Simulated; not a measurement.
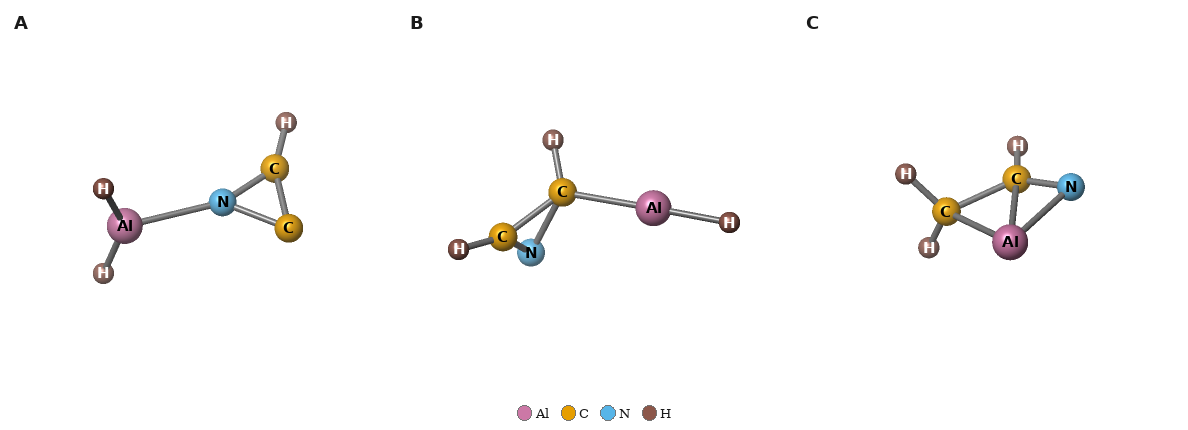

3 stationary structures of one formula. Charge +1, singlet. Geometries: PBE-D4/def2-SVP. Electronic energies: PBE-D4/def2-SVP, without zero-point energy. No frequency run is at hand to confirm each as a minimum. Each is one conformer, not always the lowest.

Which structure is the most stable?

C is lowest (Cs); B lies 133.4 kJ/mol above it (C1), A lies 263.3 kJ/mol above it (Cs).

Time and hardware: 3 timed runs behind this (inputs of 7 atoms) took 7 to 32 s of wall time each, on 2 threads of Arm Neoverse V2. The hosts were shared, so the times are rough. The program was a development build.
